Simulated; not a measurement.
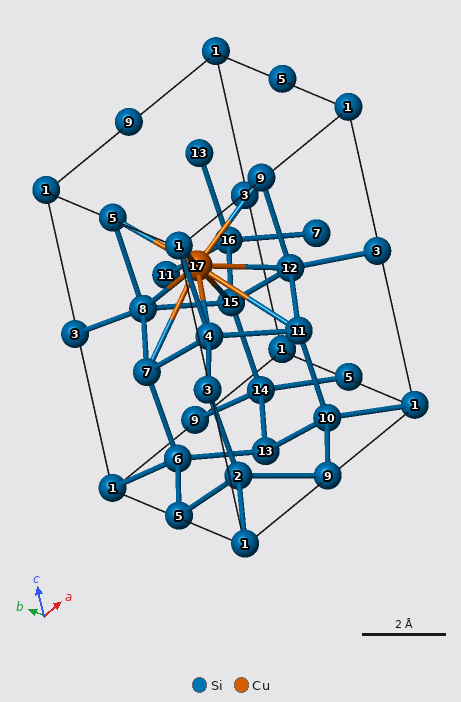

Figure 1. The structure as given in the input (ball-and-stick view of the cell of the calculation, seen slightly off an axis; atoms are numbered from 1 in the order of the input). An atom can appear more than once, as a periodic image. Near neighbours in the periodic cell (some may lie outside the picture): Si has 1 Cu at 2.33 to 3.01 Å and 4 Si at 2.32 to 2.45 Å; Si has 4 Si at 2.32 to 2.35 Å; Cu has 10 Si at 2.33 to 3.01 Å.

**Run report: CuSi$_{16}$ (charge +1), molecular dynamics (part 1 of 2)**

The run: molecular dynamics of CuSi$_{16}$ (defect cell, 17 atoms in the cell, total charge +1). Method and program: DFT PBE-D3(BJ), scalar-relativistic, plane waves, PAW, PAW set soft_1, no spin polarisation.

It belongs to a series of runs on one base structure; here: dynamics from the start. Figures and captions count atoms from 1; the log counts them from 0 in places.

Input
```yaml
accuracy: low
crystal:
  lattice:
    - [0.0, 5.43, 5.43]
    - [5.43, 0.0, 5.43]
    - [5.43, 5.43, 0.0]
  atoms:
    - { symbol: Si, position: [0.00232916, -0.00147278, 0.00628227] }
    - { symbol: Si, position: [0.11320061, 0.11316077, 0.16134663] }
    - { symbol: Si, position: [-0.0172086, -0.00725968, 0.53279309] }
    - { symbol: Si, position: [0.13144538, 0.12731866, 0.6176946] }
    - { symbol: Si, position: [0.00093139, 0.49369263, 0.00841911] }
    - { symbol: Si, position: [0.13717573, 0.62648644, 0.11143402] }
    - { symbol: Si, position: [0.00568558, 0.50401627, 0.48604172] }
    - { symbol: Si, position: [0.129917, 0.62543573, 0.61781152] }
    - { symbol: Si, position: [0.49138398, 0.00117275, 0.00639798] }
    - { symbol: Si, position: [0.63010276, 0.12985194, 0.11172547] }
    - { symbol: Si, position: [0.50662518, -0.00079468, 0.48610333] }
    - { symbol: Si, position: [0.61366661, 0.13209783, 0.62141506] }
    - { symbol: Si, position: [0.50902194, 0.50182089, -0.01344981] }
    - { symbol: Si, position: [0.6289517, 0.62871462, 0.1119209] }
    - { symbol: Si, position: [0.50578877, 0.50729186, 0.48632158] }
    - { symbol: Si, position: [0.63260647, 0.62659941, 0.61324123] }
    - { symbol: Cu, position: [0.22075245, 0.24714694, 0.7907808] }
total_charge: 1
basis:
  ecutwfc: 420.0
kpoints:
  mp_grid: { grid: [2, 2, 2] }
hamiltonian:
  xc: pbe
  dispersion: d3bj
  pseudopotentials: { kind: paw, paw: { folder: soft_1 } }
scf:
  occupations: { method: fermi_dirac, width: 0.02 }
  lower_state_search: "off"
md:
  timestep: 2
  n_steps: 160
  ensemble: nvt_langevin
  temperature: 1200.0
  initial_velocities: maxwell_boltzmann
  seed: 465136
  friction: 0.01
```

Run on 1 thread of Arm Neoverse V1, 24 GiB of memory available, shared host.

Command:
```bash
dft run input.yaml --threads 1 --pin off --max-ram 3072MiB --backend cpu --events-out ev --progress --plain --runs-dir out
```

Log
```
Warning: md: disabling space-group detection — thermal motion breaks the input geometry's symmetry, so no spatial operation reduces the k-mesh or symmetrises the density; time reversal is kept, so that k and −k are solved as one point where they differ and the mesh holds both, and exact exchange and, on two spinor components, a DFT+U term hold to it where the run has them: on two components no moment then forms, and a state that bears one, which a typed moment (crystal.atoms[].spin; refused beside efield: under a hybrid functional) reaches, can lie lower, under hf by electronvolts; crystal.symmetry.detect: false (a key that needs symmetry detection or time reversal refuses this as the deck is read) with time_reversal: false beside it drops time reversal too
Engine: dft, aarch64-unknown-linux-gnu
Pseudopotentials: kind: paw
Pseudopotential: Si, paw, valence charge 4, recommended cutoff 420 eV (normal), [file]
Pseudopotential: Cu, paw, valence charge 19, recommended cutoff 420 eV (normal), [file]
Functional definition: PBE
  parameter kappa = 0.804
  parameter beta = 0.06672455060314922
  exchange = pbe_x(kappa = kappa, mu = beta*pi^2/3)
  correlation = pbe_c(beta = beta)
Crystal: 17 atoms, lattice volume = 320.206 Å³
Basis set: ecut = 420 eV, 6231 PW (Γ), exchange–correlation on 108×108×108 points (8 copies of the dense FFT grid, shifted against one another)
Bands: 58, of which v1, the nominal top of the filled ones, is band 41 counted from 1 (40 counted from 0)
Symmetry: 1 space group operations
k-points: 8
Non-local potential: Si, projectors of the file, l = 0: 2, l = 1: 2, l = 2: 1
Non-local potential: Cu, projectors of the file, l = 0: 3, l = 1: 2, l = 2: 3, l = 3: 1
PAW form: soft (Blöchl's): semilocal exchange-correlation on the pseudo side does not see the compensation charge
PAW one-centre angular grid: Si, 110 points (default); XC on 64 Gauss nodes
PAW one-centre angular grid: Cu, 590 points (default); XC on 64 Gauss nodes
Initial density: superposition of atomic densities (chi_scale 0.1, normalization cell)
Initial wavefunctions: pseudopotential atomic-orbital guess
Functional: x = pbe(κ = 0.804, μ = 0.2195149727645171), c = pbe(β = 0.06672455060314922)
SCF iter   1: F=—  HF=-16810.165015 eV  |F-HF|=—  |Δ(HF+E_count)|=         —  Δρ=5.19e-2  dr2=9.12e0  ethr=3.10e-3  ⟨swp⟩=8.8  Hψ=2493  notcnv=0  defer=26
preconditioner: auto → Resta (q_TF=auto, 2.174 Å⁻¹)  ε∞=5.9  [insulator: Δε(μ)=0.346 eV  Ē_g=8.080 eV  σ=0.020 eV  W_gap=1.00  n_scr=58 (ndim 8)  ℏωp=17.9 eV  f_vac=0.000  D(μ)=0.00/eV (n_scr^D=0)  ε∞_Penn≈5.9]
SCF iter   2: F=—  HF=-16808.958797 eV  |F-HF|=—  |Δ(HF+E_count)|=    1.21e0  Δρ=3.96e-2  dr2=4.15e0  ethr=3.10e-3  ⟨swp⟩=3.0  Hψ=968  notcnv=0  defer=70
SCF iter   3: F=—  HF=-16808.374867 eV  |F-HF|=—  |Δ(HF+E_count)|=   5.84e-1  Δρ=1.62e-2  dr2=8.12e-1  ethr=3.10e-3  ⟨swp⟩=2.1  Hψ=932  notcnv=0  defer=70
SCF iter   4: F=—  HF=-16808.233992 eV  |F-HF|=—  |Δ(HF+E_count)|=   1.41e-1  Δρ=9.66e-3  dr2=2.23e-1  ethr=9.91e-4  ⟨swp⟩=2.2  Hψ=800  notcnv=0  defer=70
SCF iter   5: F=—  HF=-16808.220887 eV  |F-HF|=—  |Δ(HF+E_count)|=   1.31e-2  Δρ=1.09e-3  dr2=4.80e-3  ethr=2.72e-4  ⟨swp⟩=2.0  Hψ=725  notcnv=0  defer=70
SCF iter   6: F=—  HF=-16808.225717 eV  |F-HF|=—  |Δ(HF+E_count)|=   4.83e-3  Δρ=4.01e-4  dr2=5.45e-4  ethr=5.85e-6  ⟨swp⟩=2.0  Hψ=741  notcnv=0  defer=70
SCF iter   7: F=—  HF=-16808.226384 eV  |F-HF|=—  |Δ(HF+E_count)|=   6.67e-4  Δρ=1.00e-4  dr2=1.98e-5  ethr=6.64e-7  ⟨swp⟩=2.0  Hψ=714  notcnv=0  defer=70
SCF iter   8: F=—  HF=-16808.226396 eV  |F-HF|=—  |Δ(HF+E_count)|=   1.18e-5  Δρ=2.97e-5  dr2=2.10e-6  ethr=2.41e-8  ⟨swp⟩=2.0  Hψ=720  notcnv=0  defer=70
SCF iter   9: F=—  HF=-16808.226320 eV  |F-HF|=—  |Δ(HF+E_count)|=   7.56e-5  Δρ=8.69e-6  dr2=1.82e-7  ethr=2.56e-9  ⟨swp⟩=2.4  Hψ=656  notcnv=0  defer=70
SCF iter  10: F=-16808.226320 eV  HF=-16808.226320 eV  |F-HF|=1.24e-10  |Δ(HF+E_count)|=   1.01e-8  Δρ=6.12e-7  dr2=1.46e-9  ethr=2.07e-11  ⟨swp⟩=3.6  Hψ=1696  notcnv=0
SCF 1 converged in 10 iterations: F = -16808.226320 eV  dr2 = 1.46e-9
  greatest PAW one-centre occupation: 1.000 electrons in one spin orbital (limit 2), on the Cu atom at site 16 (counted from 0), in its partial waves of l = 0
md step     0: t =     0.00 fs  T =  1129.4 K  F+E_penalty+E_count = -16808.22632032 eV  E_kin = 2.481792 eV  (10 SCF iters)
Initial density: handed on by an earlier stage of this run
Initial wavefunctions: those handed on with the density
iter 1 solved again at ethr=1.93e-5 eV; its pass at ethr=3.10e-3 eV (dr2=1.59e-2 eV) is discarded
SCF iter   1: F=—  HF=-16808.179747 eV  |F-HF|=—  |Δ(HF+E_count)|=         —  Δρ=1.94e-3  dr2=1.72e-2  ethr=1.93e-5  ⟨swp⟩=7.4  Hψ=2571  notcnv=0  defer=4
preconditioner: auto → Resta (q_TF=auto, 2.174 Å⁻¹)  ε∞=6.2  [insulator: Δε(μ)=0.409 eV  Ē_g=7.791 eV  σ=0.020 eV  W_gap=1.00  n_scr=58 (ndim 8)  ℏωp=17.9 eV  f_vac=0.000  D(μ)=0.00/eV (n_scr^D=0)  ε∞_Penn≈6.2]
SCF iter   2: F=—  HF=-16808.176416 eV  |F-HF|=—  |Δ(HF+E_count)|=   3.33e-3  Δρ=1.04e-3  dr2=4.32e-3  ethr=1.93e-5  ⟨swp⟩=2.1  Hψ=482  notcnv=0  defer=1
SCF iter   3: F=—  HF=-16808.175623 eV  |F-HF|=—  |Δ(HF+E_count)|=   7.93e-4  Δρ=1.29e-4  dr2=1.01e-4  ethr=5.27e-6  ⟨swp⟩=3.4  Hψ=793  notcnv=0
SCF iter   4: F=—  HF=-16808.175622 eV  |F-HF|=—  |Δ(HF+E_count)|=   1.01e-6  Δρ=7.26e-5  dr2=1.96e-5  ethr=1.23e-7  ⟨swp⟩=2.0  Hψ=735  notcnv=0
SCF iter   5: F=—  HF=-16808.175579 eV  |F-HF|=—  |Δ(HF+E_count)|=   4.36e-5  Δρ=5.35e-5  dr2=6.15e-6  ethr=2.39e-8  ⟨swp⟩=2.0  Hψ=781  notcnv=0
SCF iter   6: F=—  HF=-16808.175543 eV  |F-HF|=—  |Δ(HF+E_count)|=   3.52e-5  Δρ=9.35e-6  dr2=4.21e-7  ethr=7.50e-9  ⟨swp⟩=2.1  Hψ=775  notcnv=0
SCF iter   7: F=—  HF=-16808.175544 eV  |F-HF|=—  |Δ(HF+E_count)|=   1.99e-7  Δρ=1.86e-6  dr2=1.91e-8  ethr=5.13e-10  ⟨swp⟩=2.0  Hψ=734  notcnv=0
SCF iter   8: F=-16808.175544 eV  HF=-16808.175544 eV  |F-HF|=5.13e-10  |Δ(HF+E_count)|=   1.35e-8  Δρ=4.46e-7  dr2=1.00e-9  ethr=2.07e-11  ⟨swp⟩=4.1  Hψ=1439  notcnv=0
SCF 2 converged in 8 iterations: F = -16808.175544 eV  dr2 = 1.00e-9
md step     1: t =     2.00 fs  T =  1162.9 K  F+E_penalty+E_count = -16808.17554363 eV  E_kin = 2.555397 eV  (8 SCF iters)
[... from here on the SCF iterations and repeated set-up lines of each step are left out, up to the last step ...]
md step     2: t =     4.00 fs  T =  1103.3 K  F+E_penalty+E_count = -16808.02659563 eV  E_kin = 2.424523 eV  (7 SCF iters)
md step     3: t =     6.00 fs  T =   926.7 K  F+E_penalty+E_count = -16807.80187246 eV  E_kin = 2.036254 eV  (7 SCF iters)
md step     4: t =     8.00 fs  T =   778.6 K  F+E_penalty+E_count = -16807.53694103 eV  E_kin = 1.710826 eV  (8 SCF iters)
md step     5: t =    10.00 fs  T =   642.9 K  F+E_penalty+E_count = -16807.26050967 eV  E_kin = 1.412684 eV  (5 SCF iters)
md step     6: t =    12.00 fs  T =   553.7 K  F+E_penalty+E_count = -16806.99470977 eV  E_kin = 1.216713 eV  (5 SCF iters)
md step     7: t =    14.00 fs  T =   405.5 K  F+E_penalty+E_count = -16806.76203894 eV  E_kin = 0.891081 eV  (6 SCF iters)
md step     8: t =    16.00 fs  T =   364.8 K  F+E_penalty+E_count = -16806.57572216 eV  E_kin = 0.801694 eV  (6 SCF iters)
md step     9: t =    18.00 fs  T =   430.7 K  F+E_penalty+E_count = -16806.44427039 eV  E_kin = 0.946330 eV  (6 SCF iters)
md step    10: t =    20.00 fs  T =   478.7 K  F+E_penalty+E_count = -16806.37348781 eV  E_kin = 1.051846 eV  (7 SCF iters)
md step    11: t =    22.00 fs  T =   468.2 K  F+E_penalty+E_count = -16806.36446915 eV  E_kin = 1.028861 eV  (5 SCF iters)
md step    12: t =    24.00 fs  T =   509.9 K  F+E_penalty+E_count = -16806.40619289 eV  E_kin = 1.120486 eV  (5 SCF iters)
md step    13: t =    26.00 fs  T =   579.2 K  F+E_penalty+E_count = -16806.48381351 eV  E_kin = 1.272796 eV  (5 SCF iters)
md step    14: t =    28.00 fs  T =   565.8 K  F+E_penalty+E_count = -16806.57549183 eV  E_kin = 1.243374 eV  (6 SCF iters)
md step    15: t =    30.00 fs  T =   647.7 K  F+E_penalty+E_count = -16806.66549850 eV  E_kin = 1.423270 eV  (6 SCF iters)
md step    16: t =    32.00 fs  T =   649.8 K  F+E_penalty+E_count = -16806.74678178 eV  E_kin = 1.427887 eV  (6 SCF iters)
md step    17: t =    34.00 fs  T =   777.7 K  F+E_penalty+E_count = -16806.81878018 eV  E_kin = 1.708935 eV  (6 SCF iters)
md step    18: t =    36.00 fs  T =   835.3 K  F+E_penalty+E_count = -16806.87614163 eV  E_kin = 1.835544 eV  (6 SCF iters)
md step    19: t =    38.00 fs  T =   872.1 K  F+E_penalty+E_count = -16806.91622101 eV  E_kin = 1.916302 eV  (6 SCF iters)
md step    20: t =    40.00 fs  T =   816.6 K  F+E_penalty+E_count = -16806.94619706 eV  E_kin = 1.794414 eV  (7 SCF iters)
md step    21: t =    42.00 fs  T =   699.7 K  F+E_penalty+E_count = -16806.96589314 eV  E_kin = 1.537530 eV  (5 SCF iters)
md step    22: t =    44.00 fs  T =   602.9 K  F+E_penalty+E_count = -16806.98147982 eV  E_kin = 1.324872 eV  (5 SCF iters)
md step    23: t =    46.00 fs  T =   618.1 K  F+E_penalty+E_count = -16807.00460542 eV  E_kin = 1.358139 eV  (5 SCF iters)
md step    24: t =    48.00 fs  T =   627.3 K  F+E_penalty+E_count = -16807.03534749 eV  E_kin = 1.378361 eV  (6 SCF iters)
md step    25: t =    50.00 fs  T =   663.0 K  F+E_penalty+E_count = -16807.05981437 eV  E_kin = 1.456977 eV  (6 SCF iters)
md step    26: t =    52.00 fs  T =   725.2 K  F+E_penalty+E_count = -16807.06825785 eV  E_kin = 1.593543 eV  (6 SCF iters)
md step    27: t =    54.00 fs  T =   779.9 K  F+E_penalty+E_count = -16807.05674285 eV  E_kin = 1.713739 eV  (5 SCF iters)
md step    28: t =    56.00 fs  T =   857.9 K  F+E_penalty+E_count = -16807.03592589 eV  E_kin = 1.885077 eV  (6 SCF iters)
md step    29: t =    58.00 fs  T =   806.1 K  F+E_penalty+E_count = -16806.98867371 eV  E_kin = 1.771356 eV  (6 SCF iters)
md step    30: t =    60.00 fs  T =   781.7 K  F+E_penalty+E_count = -16806.90988618 eV  E_kin = 1.717647 eV  (8 SCF iters)
md step    31: t =    62.00 fs  T =   769.2 K  F+E_penalty+E_count = -16806.80591405 eV  E_kin = 1.690252 eV  (5 SCF iters)
md step    32: t =    64.00 fs  T =   699.1 K  F+E_penalty+E_count = -16806.68491603 eV  E_kin = 1.536194 eV  (5 SCF iters)
md step    33: t =    66.00 fs  T =   760.7 K  F+E_penalty+E_count = -16806.55966404 eV  E_kin = 1.671611 eV  (6 SCF iters)
md step    34: t =    68.00 fs  T =   653.7 K  F+E_penalty+E_count = -16806.43400054 eV  E_kin = 1.436521 eV  (6 SCF iters)
md step    35: t =    70.00 fs  T =   582.9 K  F+E_penalty+E_count = -16806.34769878 eV  E_kin = 1.280912 eV  (6 SCF iters)
md step    36: t =    72.00 fs  T =   554.4 K  F+E_penalty+E_count = -16806.30006513 eV  E_kin = 1.218266 eV  (6 SCF iters)
md step    37: t =    74.00 fs  T =   568.8 K  F+E_penalty+E_count = -16806.27642838 eV  E_kin = 1.249855 eV  (5 SCF iters)
md step    38: t =    76.00 fs  T =   623.7 K  F+E_penalty+E_count = -16806.27039857 eV  E_kin = 1.370627 eV  (5 SCF iters)
md step    39: t =    78.00 fs  T =   641.0 K  F+E_penalty+E_count = -16806.28396418 eV  E_kin = 1.408498 eV  (5 SCF iters)
md step    40: t =    80.00 fs  T =   794.1 K  F+E_penalty+E_count = -16806.32003979 eV  E_kin = 1.744916 eV  (8 SCF iters)
md step    41: t =    82.00 fs  T =   870.9 K  F+E_penalty+E_count = -16806.35819314 eV  E_kin = 1.913652 eV  (6 SCF iters)
md step    42: t =    84.00 fs  T =   873.6 K  F+E_penalty+E_count = -16806.38766256 eV  E_kin = 1.919743 eV  (5 SCF iters)
md step    43: t =    86.00 fs  T =   826.6 K  F+E_penalty+E_count = -16806.41436710 eV  E_kin = 1.816316 eV  (6 SCF iters)
md step    44: t =    88.00 fs  T =   884.8 K  F+E_penalty+E_count = -16806.44723467 eV  E_kin = 1.944170 eV  (6 SCF iters)
md step    45: t =    90.00 fs  T =   985.2 K  F+E_penalty+E_count = -16806.47465043 eV  E_kin = 2.164876 eV  (6 SCF iters)
md step    46: t =    92.00 fs  T =  1030.8 K  F+E_penalty+E_count = -16806.50387722 eV  E_kin = 2.265208 eV  (6 SCF iters)
md step    47: t =    94.00 fs  T =  1099.5 K  F+E_penalty+E_count = -16806.55157628 eV  E_kin = 2.416051 eV  (6 SCF iters)
md step    48: t =    96.00 fs  T =  1159.4 K  F+E_penalty+E_count = -16806.60219399 eV  E_kin = 2.547685 eV  (6 SCF iters)
md step    49: t =    98.00 fs  T =  1210.3 K  F+E_penalty+E_count = -16806.63626293 eV  E_kin = 2.659530 eV  (6 SCF iters)
md step    50: t =   100.00 fs  T =  1189.6 K  F+E_penalty+E_count = -16806.64832229 eV  E_kin = 2.613964 eV  (8 SCF iters)
md step    51: t =   102.00 fs  T =  1279.4 K  F+E_penalty+E_count = -16806.62838568 eV  E_kin = 2.811337 eV  (5 SCF iters)
md step    52: t =   104.00 fs  T =  1303.7 K  F+E_penalty+E_count = -16806.58279423 eV  E_kin = 2.864807 eV  (5 SCF iters)
md step    53: t =   106.00 fs  T =  1280.5 K  F+E_penalty+E_count = -16806.51859995 eV  E_kin = 2.813714 eV  (6 SCF iters)
md step    54: t =   108.00 fs  T =  1264.4 K  F+E_penalty+E_count = -16806.44576651 eV  E_kin = 2.778483 eV  (6 SCF iters)
md step    55: t =   110.00 fs  T =  1193.0 K  F+E_penalty+E_count = -16806.38971222 eV  E_kin = 2.621450 eV  (6 SCF iters)
md step    56: t =   112.00 fs  T =  1190.4 K  F+E_penalty+E_count = -16806.34969278 eV  E_kin = 2.615712 eV  (7 SCF iters)
md step    57: t =   114.00 fs  T =  1145.6 K  F+E_penalty+E_count = -16806.34147209 eV  E_kin = 2.517354 eV  (6 SCF iters)
md step    58: t =   116.00 fs  T =  1195.3 K  F+E_penalty+E_count = -16806.36310675 eV  E_kin = 2.626608 eV  (6 SCF iters)
md step    59: t =   118.00 fs  T =  1266.8 K  F+E_penalty+E_count = -16806.40627588 eV  E_kin = 2.783601 eV  (6 SCF iters)
md step    60: t =   120.00 fs  T =  1230.8 K  F+E_penalty+E_count = -16806.46624552 eV  E_kin = 2.704596 eV  (7 SCF iters)
md step    61: t =   122.00 fs  T =  1156.1 K  F+E_penalty+E_count = -16806.49935927 eV  E_kin = 2.540374 eV  (5 SCF iters)
md step    62: t =   124.00 fs  T =  1121.6 K  F+E_penalty+E_count = -16806.47734729 eV  E_kin = 2.464721 eV  (5 SCF iters)
md step    63: t =   126.00 fs  T =  1018.9 K  F+E_penalty+E_count = -16806.39892615 eV  E_kin = 2.239026 eV  (6 SCF iters)
md step    64: t =   128.00 fs  T =  1031.4 K  F+E_penalty+E_count = -16806.28350084 eV  E_kin = 2.266483 eV  (6 SCF iters)
md step    65: t =   130.00 fs  T =   994.6 K  F+E_penalty+E_count = -16806.13425581 eV  E_kin = 2.185515 eV  (6 SCF iters)
md step    66: t =   132.00 fs  T =   929.4 K  F+E_penalty+E_count = -16805.96341043 eV  E_kin = 2.042382 eV  (6 SCF iters)
md step    67: t =   134.00 fs  T =   759.0 K  F+E_penalty+E_count = -16805.81251663 eV  E_kin = 1.667760 eV  (6 SCF iters)
md step    68: t =   136.00 fs  T =   765.7 K  F+E_penalty+E_count = -16805.68762750 eV  E_kin = 1.682500 eV  (6 SCF iters)
md step    69: t =   138.00 fs  T =   668.6 K  F+E_penalty+E_count = -16805.60844048 eV  E_kin = 1.469222 eV  (6 SCF iters)
md step    70: t =   140.00 fs  T =   682.2 K  F+E_penalty+E_count = -16805.59165469 eV  E_kin = 1.499159 eV  (8 SCF iters)
```

The PBE-D3(BJ) dynamics run behind this (17 atoms in its input) took 18 min of wall time on one thread of Arm Neoverse V1. The machine was shared, and the program was a development build.
